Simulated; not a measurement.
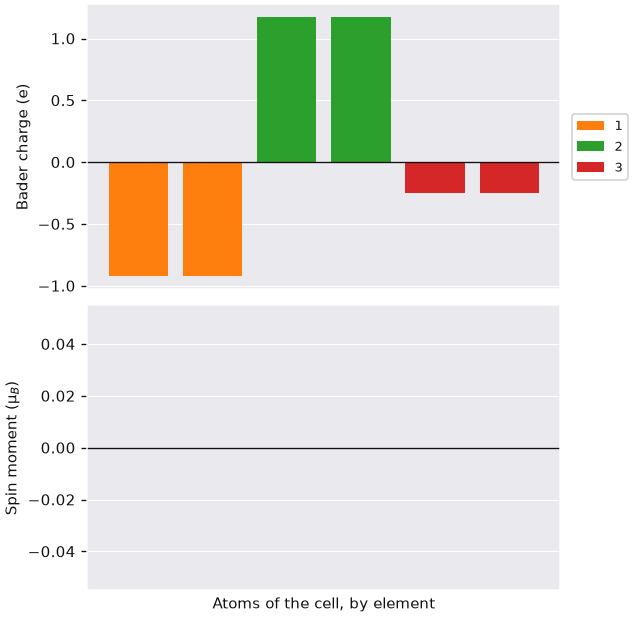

Bader charges of the atoms (positive: electrons lost), with their spin moments below.

Calculation on CoBrO, space group Pmmn (No. 59), 6 atoms in the cell; a = 3.87 Å, b = 3.45 Å, c = 8.19 Å, α = 90.00°, β = 90.00°, γ = 90.00°.

DFT with LDA, PAW plane waves, U = 2.23 eV, J = 0.64 eV on Co d, spin-polarised, 6×6×3 k mesh, 420 eV cutoff.

### Which number is which element?

1 is O; 2 is Co; 3 is Br. The Bader charges are Co +1.17 e, Br −0.25 e and O −0.92 e.

The structure was built from a prototype or by substitution, so it need not be a known phase. The atoms aren't at rest in this cell (largest force 2.1 eV/Å), so the relaxed material can differ. The cell is at −16 GPa in this functional.

The run behind this (6 atoms in its input) took 2.3 min of wall time on one thread (processor not recorded). The program was a development build.
